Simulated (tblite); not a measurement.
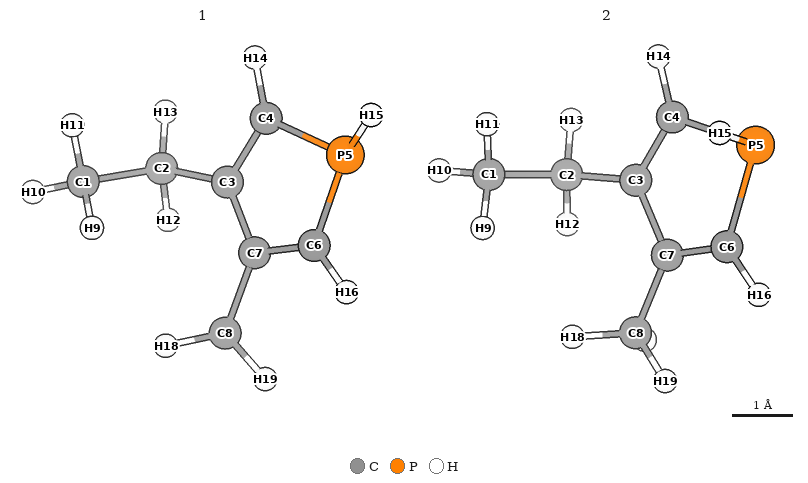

Two geometries of C₇H₁₁P, drawn at one scale. One is the start of a relaxation, the other its converged end. The picture is a ball-and-stick view, seen at a tilt.

Method: GFN2-xTB geometry optimisation, gas phase in tblite. 

### Which geometry has the lower energy?

Structure 2 is the relaxed one. Over 104 geometry steps the energy falls by 203.8 kJ/mol. An H atom moves most after the best rigid fit: 1.02 Å. By element the largest moves are H 1.02 Å, P 0.32 Å, C 0.18 Å. Among the contacts that change: C–P 1.923 → 1.800 Å, C–P 1.685 → 1.800 Å, C–C 1.354 → 1.455 Å, H–P 1.486 → 1.397 Å. Bond angles that change, for instance: C–P–H 137.3° → 96.9°, C–P–H 126.6° → 96.8°, P–C–H 111.6° → 122.7°. The run took 0.62 s on 1 thread of Intel(R) Xeon(R) Platinum 8488C, on a shared host.
